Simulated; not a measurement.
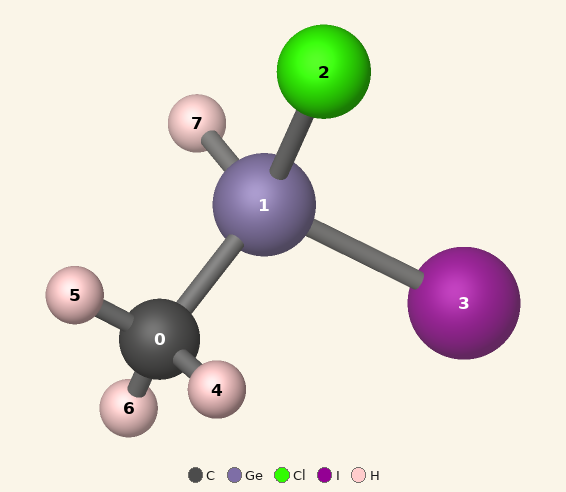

The structure as it stands in the input. Atoms are numbered from 0, in the order of the input.

Input:

```yaml
crystal:
  periodic: [false, false, false]
  atoms:
    - {symbol: C, position_ang: [-0.263812, 1.061626, 0.130059]}
    - {symbol: Ge, position_ang: [0.286401, -0.745798, -0.288977]}
    - {symbol: Cl, position_ang: [2.046214, -1.199367, 0.866493]}
    - {symbol: I, position_ang: [-1.523700, -2.357687, 0.363599]}
    - {symbol: H, position_ang: [-0.480480, 1.133309, 1.195250]}
    - {symbol: H, position_ang: [0.542090, 1.751005, -0.125637]}
    - {symbol: H, position_ang: [-1.158656, 1.312390, -0.440437]}
    - {symbol: H, position_ang: [0.643942, -1.012480, -1.756249]}
basis:
  gaussian: {orbitals: def2-SVP}
hamiltonian: {xc: {name: BLYP}}
md: {timestep: 1 fs, n_steps: 30, ensemble: nve, temperature: 1000, initial_velocities: maxwell_boltzmann, seed: 429}
```

It was started with:

```sh
dft run in.yaml --threads 4 --pin off --events-out ev --progress --plain --max-ram 10444MiB
```

Result (its end):

```
mean field -78232.87300778 eV, -2875.0050548900 hartree, gradient 1.8e-5 eV, S^2 0.000000; 1 other end points of the search recorded, 0 dependent functions left out
the calculation of the forces begins
reference -78232.87335482 eV, -2875.0050676435 hartree; 42, 42 occupied and 68, 68 virtual orbitals, 1252 factors
md step    30: t =    30.00 fs  T =   317.1 K  F+E_penalty+E_count = -78232.87300778 eV  E_kin = 0.245936 eV  conserved = -78232.62707182 eV  (30 SCF iters)
Total energy: -78232.87335482 eV, -2875.0050676435 hartree
Atom 0 at    -0.116977     1.235582     0.133107 Å, force    -0.122618    -0.406058     0.956454 eV/Å
Atom 1 at     0.224813    -0.721404    -0.319594 Å, force     0.588818     0.145514    -1.352569 eV/Å
Atom 2 at     2.017483    -1.236101     0.915155 Å, force    -0.073022     0.105630    -0.347952 eV/Å
Atom 3 at    -1.499186    -2.380682     0.369919 Å, force    -0.830829    -0.558558     0.296423 eV/Å
Atom 4 at    -0.503883     1.451238     1.242546 Å, force     0.639726    -0.552330    -2.222692 eV/Å
Atom 5 at     0.938232     1.553281     0.009430 Å, force    -0.120181     0.498429     0.234366 eV/Å
Atom 6 at    -0.727649     1.673819    -0.690481 Å, force    -0.049203     0.029906     0.478068 eV/Å
Atom 7 at     0.452333    -1.137601    -2.025902 Å, force    -0.032690     0.737468     1.957901 eV/Å
Dipole moment:    -0.150378     0.467643    -0.186676 e Å
```

The calculation finished and met its thresholds.

Time and hardware: the run behind this (8 atoms in its input) needed 30 s on 4 threads of Intel Xeon at 2.6 GHz. The host was shared, and the program was a development build.
